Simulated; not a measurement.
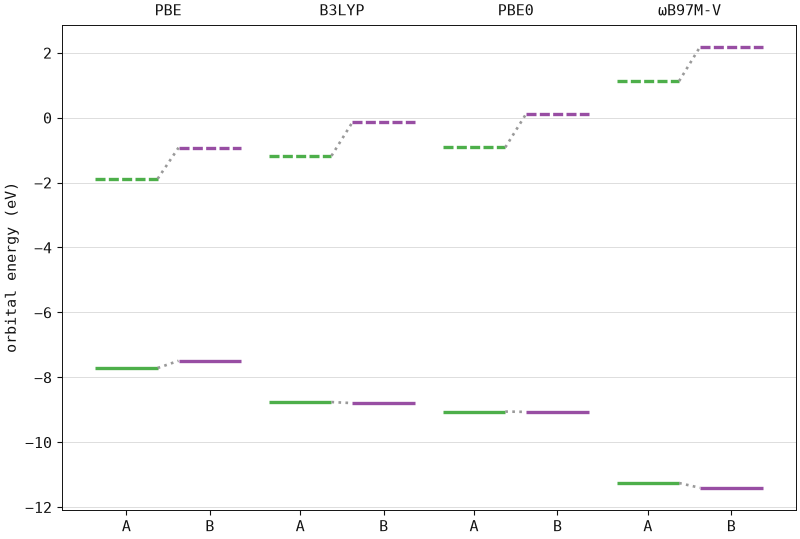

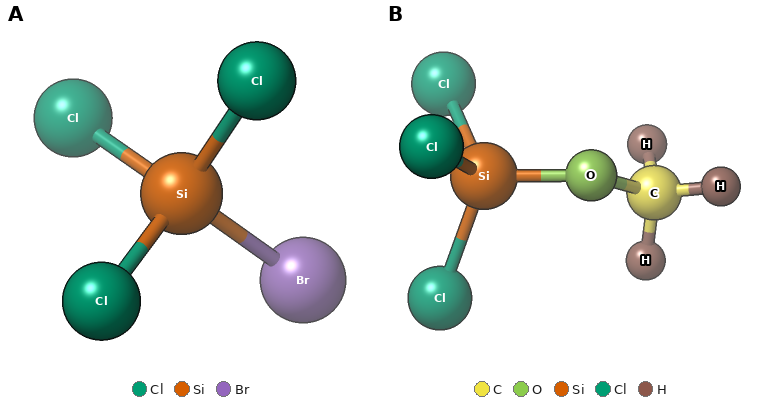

One change: A, SiBrCl₃ (SMILES Cl[Si](Cl)(Cl)Br), becomes B, CH₃Cl₃OSi (SMILES CO[Si](Cl)(Cl)Cl). Br on Si is replaced by CH₃O (bound through O). HOMO (solid) and LUMO (dashed) computed in def2-TZVPP at PBE0-D4/def2-TZVP geometries, both minima by their frequencies, gas phase. Empty levels above zero depend strongly on the basis.

Question: What does the change do to HOMO and LUMO?

Answer: PBE: the HOMO rises by 0.22 eV, the LUMO rises by 0.96 eV, and the separation goes from 5.83 to 6.57 eV. B3LYP: the HOMO falls by 0.03 eV, the LUMO rises by 1.03 eV, and the separation goes from 7.59 to 8.65 eV. PBE0: the HOMO hardly moves, the LUMO rises by 1.04 eV, and the separation goes from 8.14 to 9.19 eV. ωB97M-V: the HOMO falls by 0.15 eV, the LUMO rises by 1.05 eV, and the separation goes from 12.39 to 13.58 eV.

Question: Do the functionals agree on the effect?

Answer: Not on every direction; the HOMO shift lies between −0.15 and 0.22 eV and the LUMO shift between 0.96 and 1.05 eV, while the separations themselves differ by up to 7.0 eV between functionals.
